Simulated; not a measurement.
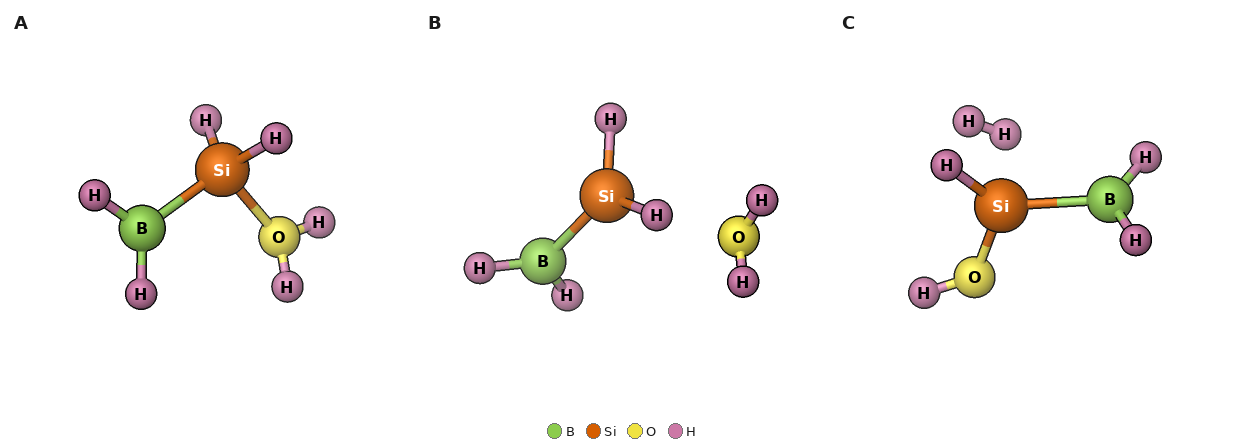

3 stationary structures of one formula. The species has charge +1 and is a spin singlet. Geometries: PBE-D4/def2-SVP. Electronic energies: PBE-D4/def2-SVP, without zero-point energy. No frequency run is at hand to confirm each as a minimum. Each is one conformer, not always the lowest.

Which structure is the most stable?

A is lowest; C lies 0.813 eV above it, B lies 1.785 eV above it.

Run times: 3 timed runs behind this (inputs of 9 atoms) needed 14 to 40 s of wall time each, on 2 threads of Arm Neoverse V2. The hosts were shared with other jobs. The program was a development build.
